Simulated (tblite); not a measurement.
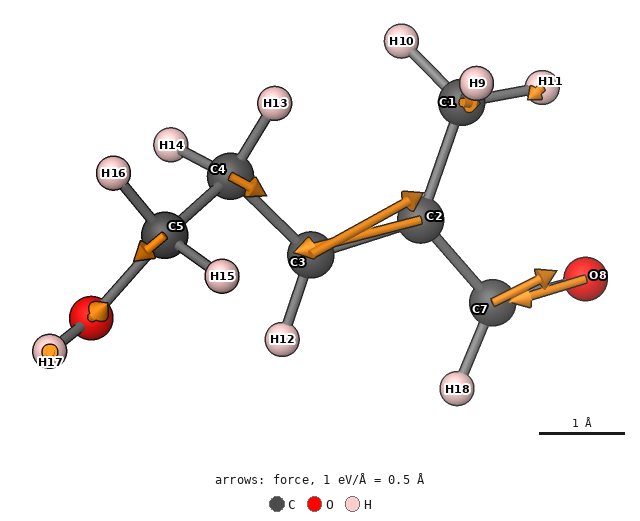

Starting geometry of C6H10O2 (charge +1, multiplicity 2) with the computed forces as orange arrows. A ball-and-stick model, seen at a tilt.

These are results of tblite, GFN2-xTB geometry optimisation, gas phase, not measurements. 

What follows when this structure is relaxed?

It isn't relaxed: the largest force vector, on C atoms, is 3.38 eV/Å. The final displacements have little in common with the starting forces (cosine between the two patterns 0.09). Over 171 geometry steps the energy falls by 0.477 eV. An H atom moves most after the best rigid fit: 1.18 Å. Largest moves by element: H 1.18 Å, O 0.38 Å, C 0.34 Å. Some distances before and after: C–C 1.456 → 1.349 Å, C–O 1.221 → 1.187 Å, C–O 1.420 → 1.392 Å, C–C 1.504 → 1.482 Å. Among the angles between lasting bonds that change: C–C–C 121.6° → 127.7°, C–C–C 118.8° → 113.0°, H–C–H 106.9° → 112.0°. Groups turn about C–C by about 55°, C–C by about 25°, C–C by about 20°.

Time and hardware: the GFN2-xTB geometry optimisation behind this (18 atoms in its input) took 0.93 s on one thread of Arm Neoverse V2, with a peak memory of 0.18 GiB. The host was shared, so the time is rough.
